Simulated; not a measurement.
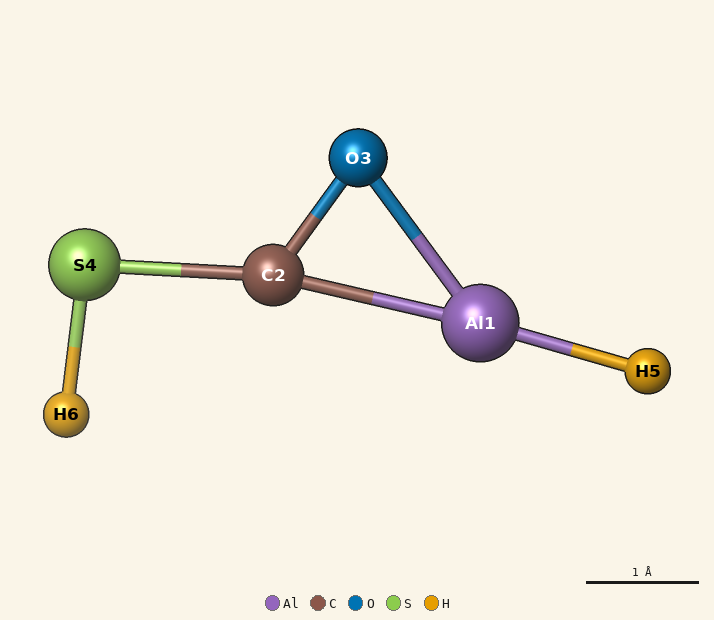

Orthographic view. Distant atoms are faded towards the background colour. Charge +1, singlet. The geometry was computed by an optimisation with PBE-D4/def2-SVP. No frequency run is at hand to confirm it as a minimum.

Give the geometry as a Z-matrix, atoms in numerical order, with these reference atoms: 2 to 1; 3 to 2, 1; 4 to 2, 3, 1; 5 to 1, 3, 2; 6 to 4, 2, 3.

```
Al 
C    1   1.907
O    2   1.314   1    67.1
S    2   1.694   3   122.9   1   179.9
H    1   1.562   3   142.2   2   179.2
H    4   1.367   2    94.3   3  -179.9
```

Timing: the run behind this (6 atoms in its input) took 7.5 s (wall time) on 2 threads of AMD EPYC 9B45. The host was shared, and the program was a development build.
